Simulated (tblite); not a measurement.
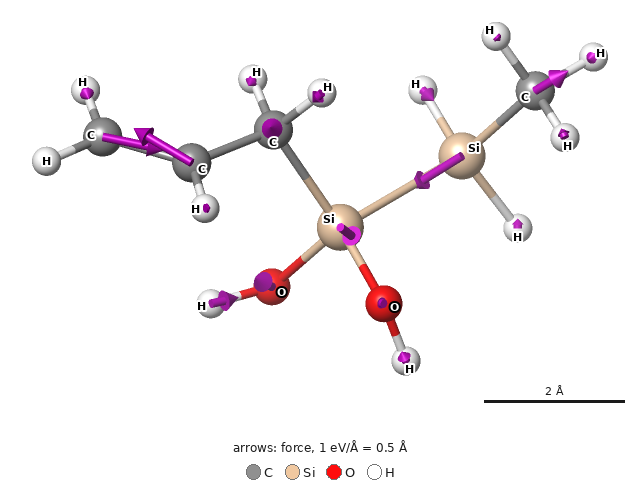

Starting geometry of C4H12O2Si2 with the computed forces as purple arrows. Style: ball-and-stick. Shown at a tilt.

Computed with GFN2-xTB geometry optimisation, gas phase (tblite 0.8.0). 

> Is this structure relaxed? If not, where do the atoms go?

It isn't relaxed: the largest force vector, on a C atom, is 2.07 eV/Å. The final displacements have little in common with the starting forces (cosine between the two patterns 0.11). The atom that moves furthest after the best rigid fit is an H atom (0.63 Å). Largest moves by element: H 0.63 Å, O 0.48 Å, C 0.40 Å, Si 0.22 Å. Some distances before and after: Si–Si 2.358 → 2.297 Å, C–Si 1.848 → 1.902 Å, O–Si 1.672 → 1.636 Å, C–C 1.357 → 1.323 Å. Bond angles that change, for instance: C–Si–Si 106.5° → 118.4°, C–Si–O 113.1° → 101.4°, O–Si–Si 109.8° → 102.3°. Among other motions, groups turn about C–C by about 20°. After 113 geometry steps the energy has fallen by 30.0 kJ/mol. Cost: 1.8 s on 1 thread of Arm Neoverse N1, on a shared host.
